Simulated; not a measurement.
# Sr3Cu6SbAs5: band edges up the ladder

Aim: the gap, band edges and levels at named points of Sr3Cu6SbAs5.

Computed with an electronic-structure code (DFT PBEsol, scalar-relativistic, plane waves, PAW, unless a step's input says otherwise).

That is the level of the relaxation; later steps name their own.

**1. Starting point**

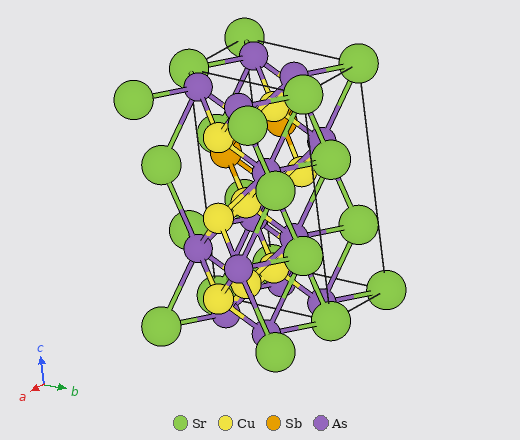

The starting structure, seen slightly off an axis (strontium green, copper yellow, antimony amber, arsenic purple). 2×1×1 cells are drawn. Atoms on the faces are drawn again on the opposite ones.

As a file:

```cif
data_structure
_symmetry_space_group_name_H-M 'P 1'
_symmetry_Int_Tables_number 1
_cell_length_a 5.9476
_cell_length_b 6.1970
_cell_length_c 9.4040
_cell_angle_alpha 81.272
_cell_angle_beta 71.565
_cell_angle_gamma 61.323
_cell_volume 288.48
loop_
_atom_site_label
_atom_site_type_symbol
_atom_site_fract_x
_atom_site_fract_y
_atom_site_fract_z
_atom_site_occupancy
Sr1 Sr 0.66667 0.00000 0.66667 1
Sr2 Sr 0.33333 0.00000 0.33333 1
Sr3 Sr 0.00000 0.00000 0.00000 1
Cu1 Cu 0.75000 0.50000 0.50000 1
Cu2 Cu 0.41667 0.50000 0.16667 1
Cu3 Cu 0.08333 0.50000 0.83333 1
Cu4 Cu 0.25000 0.50000 0.50000 1
Cu5 Cu 0.91667 0.50000 0.16667 1
Cu6 Cu 0.58333 0.50000 0.83333 1
Sb1 Sb 0.03694 0.25946 0.66667 1
As1 As 0.70360 0.25946 0.33333 1
As2 As 0.37027 0.25946 0.00000 1
As3 As 0.29640 0.74054 0.66667 1
As4 As 0.96306 0.74054 0.33333 1
As5 As 0.62973 0.74054 0.00000 1
```

**2. A first look at the start**

Input file input.yaml:

```yaml
crystal:
  lattice:
    - [4.20557726, -4.20557726, 0.0]
    - [2.10278863, -2.10278863, 5.43683097]
    - [-4.20557726, -8.41115451, 0.0]
  atoms:
    - { symbol: Sr, position: [0.66666667, 0.0, 0.66666667] }
    - { symbol: Sr, position: [0.33333333, 0.0, 0.33333333] }
    - { symbol: Sr, position: [0.0, 0.0, 0.0] }
    - { symbol: Cu, position: [0.75, 0.5, 0.5] }
    - { symbol: Cu, position: [0.41666667, 0.5, 0.16666667] }
    - { symbol: Cu, position: [0.08333333, 0.5, 0.83333333] }
    - { symbol: Cu, position: [0.25, 0.5, 0.5] }
    - { symbol: Cu, position: [0.91666667, 0.5, 0.16666667] }
    - { symbol: Cu, position: [0.58333333, 0.5, 0.83333333] }
    - { symbol: Sb, position: [0.03693524, 0.25946286, 0.66666667] }
    - { symbol: As, position: [0.7036019, 0.25946286, 0.33333333] }
    - { symbol: As, position: [0.37026857, 0.25946286, 0.0] }
    - { symbol: As, position: [0.2963981, 0.74053714, 0.66666667] }
    - { symbol: As, position: [0.96306476, 0.74053714, 0.33333333] }
    - { symbol: As, position: [0.62973143, 0.74053714, 0.0] }
basis:
  ecutwfc: 420
kpoints:
  mp_grid: { grid: [4, 4, 4] }
hamiltonian:
  xc: pbesol
scf:
  occupations: { method: gaussian, width: 0.1 }
output:
  forces: true
  stress: true
  eigenvalues: true
```

On the command line:

```bash
$ dft run input.yaml --threads 4 --pin off --max-ram 10240MiB --backend cpu --events-out ev --progress --plain --runs-dir out
```

Standard output (excerpt; [...] marks lines left out):

```text
Warning: RAYON_NUM_THREADS=4 ignored (pool sized by the plan → 4); use --threads N
[...]
Pseudopotentials: kind: paw
Pseudopotential: Sr, paw, valence charge 10, recommended cutoff 420 eV (normal), Sr.paw
Pseudopotential: Cu, paw, valence charge 19, recommended cutoff 420 eV (normal), Cu.paw
Pseudopotential: Sb, paw, valence charge 15, recommended cutoff 420 eV (normal), Sb.paw
Pseudopotential: As, paw, valence charge 15, recommended cutoff 420 eV (normal), As.paw
Functional definition: PBEsol
[...]
Crystal: 15 atoms, lattice volume = 288.482 Å³
Basis set: ecut = 420 eV, 5663 PW (Γ), exchange–correlation on 80×90×128 points (8 copies of the dense FFT grid, shifted against one another)
[...]
Entropy (-TS):   -0.036591 eV (-2.439 meV/atom)
Fermi energy:    12.399655 eV
[...]
--- Forces (eV/Å), atoms counted from 1 ---
  atom   1  Sr     0.00000000    -0.00000000    -0.22242443
  atom   2  Sr     0.22981417     0.22981417    -0.10573211
  atom   3  Sr    -0.22981417    -0.22981417    -0.10573211
  atom   4  Cu     0.03141757     0.67658285     0.34308263
  atom   5  Cu    -0.00000000     0.00000000    -0.00305839
  atom   6  Cu    -0.03141757    -0.67658285     0.34308263
  atom   7  Cu     0.67658285     0.03141757     0.34308263
  atom   8  Cu     0.00000000     0.00000000    -0.00305839
[...]
--- Stress (GPa, compression-positive) ---
       -0.403727      -0.112126       0.000000
       -0.112126      -0.403727      -0.000000
       -0.000000       0.000000      -0.526147
  P = ⅓ Tr σ = -0.4445 GPa (-4.445 kbar)
--- Band table (eV; the first three rows and the last of 18) ---
[...]
```

Wall time 21 s (4 threads of Intel Xeon Platinum 8259CL at 2.50GHz (Skylake/Cascade Lake), shared host); peak memory 1.5 GiB.

Read-out: pressure -0.4 GPa, largest force 0.78 eV/Å, gap on this mesh none (metal). With stress or forces this large, a rough relaxation on a coarse mesh goes ahead of the careful one.

**3. Rough relaxation on the coarse mesh**

Edit input.yaml of step 2 so:

```diff
@@ -33 +33,6 @@
   eigenvalues: true
+relax:
+  adjacent_minimum: "off"
+  f_tol: 0.05
+  max_steps: 80
+  cell: { stress_tol: 0.5 }
```

On the command line:

```bash
$ dft run input.yaml --threads 4 --pin off --max-ram 10240MiB --backend cpu --events-out ev --progress --plain --runs-dir out
```

Standard output:

```text
Warning: RAYON_NUM_THREADS=4 ignored (pool sized by the plan → 4); use --threads N
Engine: dft, x86_64-unknown-linux-gnu
Pseudopotentials: kind: paw
Pseudopotential: Sr, paw, valence charge 10, recommended cutoff 420 eV (normal), Sr.paw
Pseudopotential: Cu, paw, valence charge 19, recommended cutoff 420 eV (normal), Cu.paw
Pseudopotential: Sb, paw, valence charge 15, recommended cutoff 420 eV (normal), Sb.paw
Pseudopotential: As, paw, valence charge 15, recommended cutoff 420 eV (normal), As.paw
Functional definition: PBEsol
  exchange = pbesol_x
  correlation = pbesol_c
Crystal: 15 atoms, lattice volume = 288.482 Å³
Basis set: ecut = 420 eV, 5663 PW (Γ), exchange–correlation on 80×90×128 points (8 copies of the dense FFT grid, shifted against one another)
Bands: 141, of which v1, the nominal top of the filled ones, is band 117 counted from 1 (116 counted from 0)
Symmetry: 4 space group operations
Space group: Fmm2 (ITA 42), of the structure as read, at distance tolerance 6.6e-5 Å
k-points: 18 of 64 (time reversal used)
Non-local potential: Sr, projectors of the file, l = 0: 3, l = 1: 2, l = 2: 2
Non-local potential: Cu, projectors of the file, l = 0: 3, l = 1: 2, l = 2: 3, l = 3: 1
Non-local potential: Sb, projectors of the file, l = 0: 2, l = 1: 2, l = 2: 2, l = 3: 2
Non-local potential: As, projectors of the file, l = 0: 2, l = 1: 2, l = 2: 3, l = 3: 1
PAW form: soft (Blöchl's): semilocal exchange-correlation on the pseudo side does not see the compensation charge
PAW frozen core: Sr, regenerated for the run's functional, and the local potential with it (the file was generated under x = pbe(κ = 0.804, μ = 0.2195149727645171), c = pbe(β = 0.06672455060314922))
PAW frozen core: Cu, regenerated for the run's functional, and the local potential with it (the file was generated under x = pbe(κ = 0.804, μ = 0.2195149727645171), c = pbe(β = 0.06672455060314922))
PAW frozen core: Sb, regenerated for the run's functional, and the local potential with it (the file was generated under x = pbe(κ = 0.804, μ = 0.2195149727645171), c = pbe(β = 0.06672455060314922))
PAW frozen core: As, regenerated for the run's functional, and the local potential with it (the file was generated under x = pbe(κ = 0.804, μ = 0.2195149727645171), c = pbe(β = 0.06672455060314922))
PAW one-centre angular grid: Sr, 110 points (default); XC on 64 Gauss nodes
PAW one-centre angular grid: Cu, 590 points (default); XC on 64 Gauss nodes
PAW one-centre angular grid: Sb, 590 points (default); XC on 64 Gauss nodes
PAW one-centre angular grid: As, 590 points (default); XC on 64 Gauss nodes
Initial density: superposition of atomic densities (neutral atoms: chi_scale 0, normalization atom), corrected by the library's trained network
Initial wavefunctions: pseudopotential atomic-orbital guess
Functional: x = pbesol(κ = 0.804, μ = 0.12345679012345678), c = pbesol(β = 0.046)
SCF iter   1: F=—  HF=-80489.794892 eV  |F-HF|=—  |Δ(HF+E_count)|=         —  Δρ=9.39e-3  dr2=1.46e-1  ethr=1.77e-3  ⟨swp⟩=6.5  Hψ=10209  notcnv=0  defer=120
preconditioner: auto → Kerker (q_TF=auto, 2.635 Å⁻¹)  [metal: Δε(μ)=0.044 eV  Ē_g=9.711 eV  σ=0.100 eV  W_gap=0.24  n_scr=88 (ndim 8)  ℏωp=23.9 eV  f_vac=0.001  D(μ)=7.64/eV (n_scr^D=50)]
SCF iter   2: F=—  HF=-80489.773153 eV  |F-HF|=—  |Δ(HF+E_count)|=   2.17e-2  Δρ=1.45e-3  dr2=6.66e-3  ethr=6.23e-5  ⟨swp⟩=2.0  Hψ=3903  notcnv=0  defer=172
SCF iter   3: F=—  HF=-80489.771511 eV  |F-HF|=—  |Δ(HF+E_count)|=   1.64e-3  Δρ=1.27e-3  dr2=4.73e-3  ethr=2.85e-6  ⟨swp⟩=2.0  Hψ=3112  notcnv=0  defer=172
SCF iter   4: F=—  HF=-80489.770517 eV  |F-HF|=—  |Δ(HF+E_count)|=   9.94e-4  Δρ=3.39e-4  dr2=4.19e-4  ethr=2.02e-6  ⟨swp⟩=2.0  Hψ=3071  notcnv=0  defer=172
SCF iter   5: F=—  HF=-80489.770547 eV  |F-HF|=—  |Δ(HF+E_count)|=   3.03e-5  Δρ=1.62e-4  dr2=1.41e-4  ethr=1.79e-7  ⟨swp⟩=2.0  Hψ=3945  notcnv=0  defer=172
SCF iter   6: F=—  HF=-80489.770539 eV  |F-HF|=—  |Δ(HF+E_count)|=   7.96e-6  Δρ=1.25e-4  dr2=3.51e-5  ethr=6.04e-8  ⟨swp⟩=2.0  Hψ=3947  notcnv=0  defer=172
SCF iter   7: F=—  HF=-80489.770493 eV  |F-HF|=—  |Δ(HF+E_count)|=   4.57e-5  Δρ=3.88e-5  dr2=7.80e-6  ethr=1.50e-8  ⟨swp⟩=2.0  Hψ=4305  notcnv=0  defer=172
SCF iter   8: F=—  HF=-80489.770493 eV  |F-HF|=—  |Δ(HF+E_count)|=   5.31e-8  Δρ=2.11e-5  dr2=1.88e-6  ethr=3.33e-9  ⟨swp⟩=2.0  Hψ=4054  notcnv=0  defer=172
SCF iter   9: F=—  HF=-80489.770493 eV  |F-HF|=—  |Δ(HF+E_count)|=   6.61e-7  Δρ=7.11e-6  dr2=4.30e-7  ethr=8.02e-10  ⟨swp⟩=2.0  Hψ=3946  notcnv=0  defer=172
SCF iter  10: F=-80489.770493 eV  HF=-80489.770493 eV  |F-HF|=4.20e-8  |Δ(HF+E_count)|=   4.80e-8  Δρ=2.34e-6  dr2=5.37e-8  ethr=4.27e-11  ⟨swp⟩=12.1  Hψ=12479  notcnv=0
SCF 1 converged in 10 iterations: F = -80489.770493 eV  dr2 = 5.37e-8
relax step   1: F+E_penalty+E_count = -80489.77049269 eV  Δ(F+E_penalty+E_count) = +0.000e0 eV  max|allowed force component| = 7.793e-1 eV/Å  Δτ_max = 0.0000 Å  P = -0.445 GPa  Ω = 288.482 Å³  (10 SCF iters, dr2 threshold 1.00e-7 eV, accepted)
[... 17 lines left out ...]
relax step   2: F+E_penalty+E_count = -80489.94617401 eV  Δ(F+E_penalty+E_count) = -1.757e-1 eV  max|allowed force component| = 3.855e-1 eV/Å  Δτ_max = 0.1121 Å  P = +0.002 GPa  Ω = 285.433 Å³  energy of the carried Pulay correction = +8.325e-4 eV  (10 SCF iters, dr2 threshold 1.50e-6 eV, accepted)
[... 14 lines left out ...]
relax step   3: F+E_penalty+E_count = -80490.03418752 eV  Δ(F+E_penalty+E_count) = -8.801e-2 eV  max|allowed force component| = 1.463e-1 eV/Å  Δτ_max = 0.0653 Å  P = +0.060 GPa  Ω = 285.064 Å³  energy of the carried Pulay correction = +9.339e-4 eV  (9 SCF iters, dr2 threshold 1.50e-6 eV, accepted)
[... 13 lines left out ...]
relax step   4: F+E_penalty+E_count = -80490.05932109 eV  Δ(F+E_penalty+E_count) = -2.513e-2 eV  max|allowed force component| = 4.086e-2 eV/Å  Δτ_max = 0.0795 Å  P = -0.063 GPa  Ω = 285.776 Å³  energy of the carried Pulay correction = +7.383e-4 eV  (8 SCF iters, dr2 threshold 1.34e-6 eV, accepted)
[... 12 lines left out ...]
relax step   5: F+E_penalty+E_count = -80490.05860968 eV  Δ(F+E_penalty+E_count) = +7.114e-4 eV  max|allowed force component| = 4.087e-2 eV/Å  Δτ_max = 0.0000 Å  P = -0.064 GPa  Ω = 285.776 Å³  stress off target by 8.66e-2 GPa  SCF on the basis re-selected at this cell (its energy is not comparable with the rows above)  (6 SCF iters)
basis re-selected at this cell: Δ(F+E_penalty+E_count) = +7.114e-4 eV, ΔP = -0.001 GPa vs the last step (what re-selecting the basis moved, of the pressure what is left beyond the Pulay correction that the steps carried, after the strain that the cell walked since its last selection, with what the two solves' SCF thresholds leave and, on support functions, any second-order correction that the steps lacked; it is no measure of the basis error at this ecutwfc). This SCF's stress stands 8.66e-2 GPa from its target on what of the cell is left free (relax.cell.stress_tol is 5.00e-1 GPa) and its largest allowed force component is 4.09e-2 eV/Å (relax.f_tol is 5.00e-2 eV/Å): within both
SCF converged after 6 iterations
Free energy (F): -80490.058610 eV
Harris-Foulkes:  -80490.058610 eV  (|F-HF|=3.78e-9)
Internal energy: -80490.022975 eV  (E = F + TS)
E sigma→0 (E₀):  -80490.040792 eV
Entropy (-TS):   -0.035635 eV (-2.376 meV/atom)
Fermi energy:    12.550219 eV
--- Per-component energies (eV) ---
  E_band       = -3980.085518
  E_kinetic    = 3270.939059
  E_local      = -45336.228790  (includes V_loc(G=0)·N_el)
  E_nonlocal   = 3.775256
  E_hartree    = 20977.369237
  E_xc         = -1584.466076
  E_vxc        = -1675.950365  (∫ρ·V_xc dr)
  E_paw        = -31176.542053  (= ΣΔE_a)
  E_vpaw       = -2197.361941  (= ΣTr[D̂ρ^β])
  E_aug_tail   = 0.001554  (compensation charges beyond the density's cutoff)
  E_ewald      = -26651.675418
  E_core_change = 6.804256  (= ΣΔE_core)
  E_smearing   = -0.035635  (= −TS)
  E_closure    = 0.000000  (closes the sum)
  Σ components = -80490.058610   (vs F -80490.058610, Δ=0.00e0)
--- Forces (eV/Å), atoms counted from 1 ---
  atom   1  Sr    -0.00000000     0.00000000     0.01333496
  atom   2  Sr     0.00085610     0.00085610    -0.00211467
  atom   3  Sr    -0.00085610    -0.00085610    -0.00211467
  atom   4  Cu    -0.04087088    -0.00449912    -0.01820552
  atom   5  Cu     0.00000000    -0.00000000     0.03498246
  atom   6  Cu     0.04087088     0.00449912    -0.01820552
  atom   7  Cu    -0.00449912    -0.04087088    -0.01820552
  atom   8  Cu     0.00000000    -0.00000000     0.03498246
  atom   9  Cu     0.00449912     0.04087088    -0.01820552
  atom  10  Sb     0.00000000     0.00000000    -0.03086743
  atom  11  As     0.03321133     0.03321133     0.01782480
  atom  12  As    -0.03321133    -0.03321133     0.01782480
  atom  13  As     0.00000000    -0.00000000    -0.00070819
  atom  14  As     0.03861922     0.03861922    -0.00513504
  atom  15  As    -0.03861922    -0.03861922    -0.00513504
  max |Σ_I F_I| component: 5.24e-5 eV/Å
--- Stress (GPa, compression-positive) ---
       -0.052660      -0.027278      -0.000000
       -0.027278      -0.052660      -0.000000
       -0.000000      -0.000000      -0.086597
  P = ⅓ Tr σ = -0.0640 GPa (-0.640 kbar)
--- Band table (eV; the first three rows and the last of 18) ---
  k-point 0: bands = ["-100.2077", "-100.2076", "-100.2065", "-100.2065", "-100.1351", "-100.1347", "-57.7700", "-57.7697", "-57.7615", "-57.7608", "-57.7409", "-57.7404", "-57.7320", "-57.7311", "-57.7199", "-57.7196", "-57.7177", "-57.7173", "-57.6749", "-57.6725", "-57.6718", "-57.6712", "-57.6610", "-57.6553", "-23.2549", "-23.2439", "-23.2396", "-23.2394", "-23.2294", "-23.2193", "-23.2191", "-23.2162", "-23.2156", "-23.1658", "-23.1633", "-23.1628", "-23.1616", "-23.1530", "-23.1528", "-23.1509", "-23.1506", "-23.1451", "-23.1445", "-23.1402", "-23.1395", "-23.0790", "-23.0782", "-23.0764", "-23.0747", "-22.7715", "-22.6883", "-22.6771", "-16.4121", "-16.3983", "-16.3923", "-16.3098", "-16.2976", "-4.9433", "-4.9218", "-4.9145", "-4.8782", "-4.8664", "-4.8034", "-4.7801", "-4.7742", "-4.7609", "-0.2747", "0.5584", "0.8387", "2.0025", "2.0800", "3.1071", "6.2468", "6.3970", "6.5808", "7.0057", "7.2227", "7.9414", "8.0059", "8.1699", "8.1741", "8.3452", "8.5947", "8.6231", "8.6309", "8.6635", "8.8804", "8.8861", "8.9535", "8.9770", "9.0156", "9.1421", "9.2367", "9.2433", "9.2554", "9.3426", "9.3824", "9.4176", "9.4424", "9.4571", "9.4737", "9.5220", "9.5502", "9.6505", "9.6714", "9.7308", "10.0071", "10.2102", "10.2657", "10.2909", "10.3104", "10.4124", "10.6235", "10.6485", "10.9533", "12.4670", "12.4813", "12.9026", "13.4175", "13.4412", "14.2757", "14.4505", "14.7239", "14.8370", "15.0509", "15.2721", "15.5376", "16.4846", "16.5242", "16.6858", "17.1444", "17.2491", "17.3861", "17.5218", "17.7001", "17.7617", "17.7813", "17.8301", "18.3421", "18.3683", "19.2772"]
[... 3 lines left out ...]
--- Relaxed structure (4 steps of the walk, 4 accepted, 1 SCFs on fresh bases) ---
  F+E_penalty+E_count = -80490.05860968 eV   max|allowed force component| = 4.087e-2 eV/Å   (the final SCF, on the basis selected at the relaxed cell)
  cell:  # Å, volume = 285.7760 Å³
    - [4.211072511980304, -4.211072515317992, 1.379047370984989e-34]
    - [2.105536255990152, -2.105536257658996, 5.410959844230883]
    - [-4.165347098591083, -8.37641960726994, -1.379047370984989e-34]
  atoms:
    - { symbol: Sr, position: [0.674305495518729, -0.01527765770412491, 0.6666666666666666] }
    - { symbol: Sr, position: [0.33514902210919495, 0.0013553332452748159, 0.3283466225363352] }
    - { symbol: Sr, position: [-0.0031710220211364883, 0.0013553332452748159, 0.0049867107969981655] }
    - { symbol: Cu, position: [0.7289522526705029, 0.5088918380495766, 0.4845684289257477] }
    - { symbol: Cu, position: [0.4180030877371055, 0.4973271578591221, 0.16666666666666666] }
    - { symbol: Cu, position: [0.09548924261325364, 0.5088918380495766, 0.8487649044075856] }
    - { symbol: Cu, position: [0.2775874803541726, 0.5088918380495766, 0.48456842892574764] }
    - { symbol: Cu, position: [0.9180030877371055, 0.4973271578591221, 0.16666666666666663] }
    - { symbol: Cu, position: [0.546854014929584, 0.5088918380495766, 0.8487649044075857] }
    - { symbol: Sb, position: [0.028346773699166244, 0.27663978593500077, 0.6666666666666666] }
    - { symbol: As, position: [0.714628691588759, 0.24499981860321685, 0.3257427982192648] }
    - { symbol: As, position: [0.3737048231413573, 0.24499981860321685, 0.007590535114068514] }
    - { symbol: As, position: [0.2935865349935189, 0.7461602633462953, 0.6666666666666666] }
    - { symbol: As, position: [0.9655358938842431, 0.7347728184046475, 0.33415539382686577] }
    - { symbol: As, position: [0.6330246210444426, 0.7347728184046475, -0.000822060493532395] }
```

Run time: 1.7 min. Hardware: 4 threads of Intel Xeon Platinum 8259CL at 2.50GHz (Skylake/Cascade Lake), shared host; peak memory 1.6 GiB.

Relaxation path:

| step | E - E(step 1) (eV/cell) | largest force component (eV/Å) | pressure (GPa) | volume (Å³) |
| --- | --- | --- | --- | --- |
| 1 | 0.0000 | 0.7793 | -0.44 | 288.48 |
| 2 | -0.1757 | 0.3855 | 0.00 | 285.43 |
| 3 | -0.2637 | 0.1463 | 0.06 | 285.06 |
| 4 | -0.2888 | 0.0409 | -0.06 | 285.78 |
| 5 | -0.2881 | 0.0409 | -0.06 | 285.78 |

Step 1 is the start. Step 5 repeats the geometry before it on a plane-wave basis chosen anew for that cell, so its energy need not be comparable with the rows above.

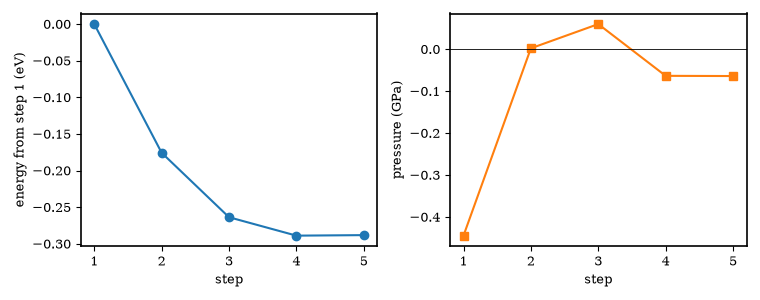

Energy and pressure along the relaxation.

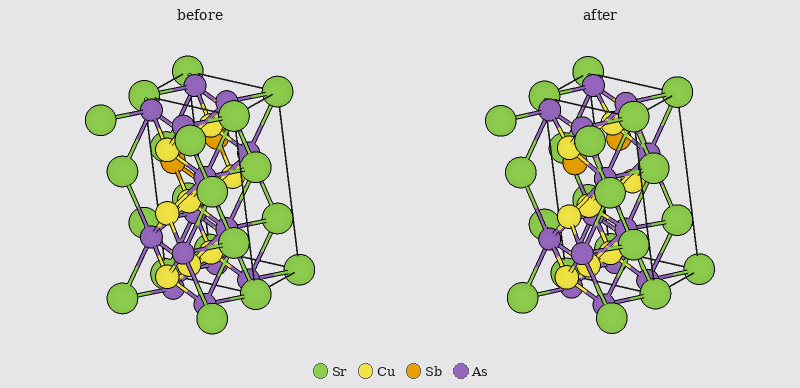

The structure before (left) and after (right) the relaxation, drawn at the same scale.

|  | before | after | change |
| --- | --- | --- | --- |
| a (Å) | 5.948 | 5.955 | +0.1 % |
| b (Å) | 6.197 | 6.176 | -0.3 % |
| c (Å) | 9.404 | 9.355 | -0.5 % |
| α (°) | 81.27 | 81.17 | -0.1 % |
| β (°) | 71.57 | 71.44 | -0.2 % |
| γ (°) | 61.32 | 61.18 | -0.2 % |
| volume (Å³/atom) | 19.23 | 19.05 | -0.9 % |
| shortest distance (Å) | 2.476 | 2.414 | -2.5 % |
| space group (0.01 Å) | Fmm2 | Fmm2 | same |

The run keeps the 4 symmetry operations of the start, so it could not have lowered the symmetry.

(Part 1 of 3 ends here.)
